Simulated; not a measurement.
# Electron transmission: Ge chain with a P atom on top of one atom

The transmission of a Ge chain with a P atom on top of one atom, at zero bias (LDA). The grey steps count the channels that the perfect lead has open at each energy, the most that could pass. The atoms stand where they were built, without relaxation. Both spins are treated alike.

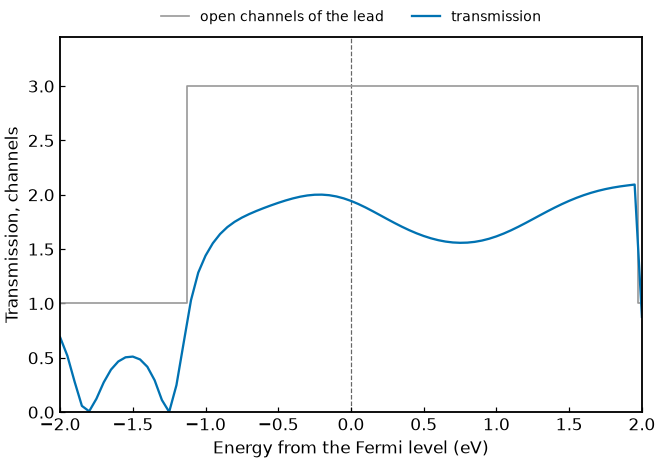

At the Fermi level the lead offers three channels for each spin, of which 1.94 get through. That makes a conductance of 1.94 G₀ (G₀ = 2e²/h). The leads are straight, evenly spaced chains, which a free chain of such atoms needn't be.

Values given without a source come from calculations.

Run time: 4.1 min on 2 threads of Arm Neoverse V2, shared host (SCF and transmission, LDA, Ge11P, 12 atoms, k-mesh 1×1×3, cutoff 420 eV).
